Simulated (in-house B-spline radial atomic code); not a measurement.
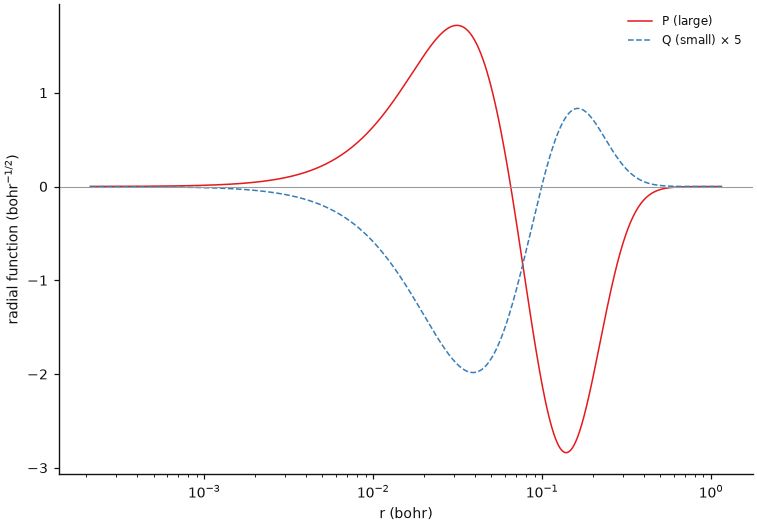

System: the Am³⁸⁺ ion, configuration [Ne] 3s2 3p5 3d10 4s2 4p6 4d10 4f12 (3p1/2: 2, 3p3/2: 3, 4f5/2: 5.1429, 4f7/2: 6.8571). Computed with an in-house B-spline radial code: Dirac-Hartree-Fock, average of configuration, Fermi nucleus, basis-set limit.

The plot shows the large and small radial components of one occupied spinor.

Which spinor (n, l, j) is it?

Answer. It is 3p3/2. The spinor has κ = −2: the large component has l = 1 and 1 radial node (r = 0.0650 bohr), the small one has l = 2. The small component carries 0.97 % of the norm; ⟨r⟩ = 0.150 bohr and the eigenvalue is −6131 eV. The nodes of P give n − l − 1 and its extent picks the shell; Q has as many nodes as P for κ < 0 and one more for κ > 0.

Time and hardware: the run behind this took 0.66 s (wall time) on one thread (processor not recorded).
